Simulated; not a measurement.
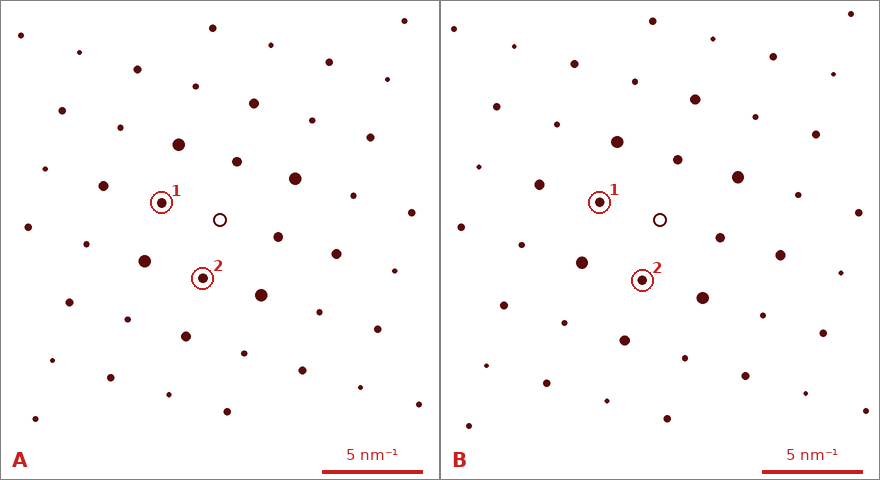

Kinematic electron diffraction patterns (120 kV, B = 0.5 Å², same scale) along [001] of the run's own cell, for the start and the end of one relaxation of Na2Al with DFT PBE, scalar-relativistic, plane waves, PAW. k mesh 8×8×6. The start is a generated model structure, and the relaxation ends in the nearest stationary point of its symmetry, not necessarily the ground state. Spot 1 is -1 -1 0 and spot 2 is 1 -1 0 in both.

Start structure:

```yaml
crystal:
  lattice:
    - [4.65152, 0.00000, 0.00000]
    - [0.00000, 4.65152, 0.00000]
    - [0.00000, 0.00000, 8.38688]
  atoms:
    - { symbol: Na, position: [0.00000, 0.00000, 0.00000] }
    - { symbol: Na, position: [0.50000, 0.50000, 0.00000] }
    - { symbol: Na, position: [0.00000, 0.50000, 0.35577] }
    - { symbol: Na, position: [0.50000, 0.00000, 0.64423] }
    - { symbol: Al, position: [0.00000, 0.50000, 0.73074] }
    - { symbol: Al, position: [0.50000, 0.00000, 0.26926] }
```

Q: Which pattern belongs to the start structure, and which to the relaxed one?

A: A is the start: its cell gives d(1) = 3.289 Å, d(2) = 3.289 Å and an angle of 90.0°. B is the relaxed structure, with d(1) = 3.173 Å (-3.5 %), d(2) = 3.173 Å (-3.5 %) and 90.0°.

Q: Summarise the relaxation behind the change.

A: The volume changed by -2.3 % to 29.54 Å³ an atom; with the mean shift removed, the atoms moved by up to 0.10 Å relative to the cell; the space group stayed P4/nmm (No. 129); the free energy fell by 6.7 meV an atom. Relaxed cell: a = 4.488 Å, b = 4.488 Å, c = 8.801 Å, α = 90.00°, β = 90.00°, γ = 90.00°.

Run time: the PBE cell relaxation behind this (6 atoms in its input) took 94 s on one thread of Arm Neoverse V1, with a peak memory of 0.52 GiB. Launch command: `dft run input.yaml --threads 1 --pin off --max-ram 2560MiB --backend cpu --events-out ev --progress --plain --runs-dir out`. The host was shared, so the time is rough. The program was a development build.
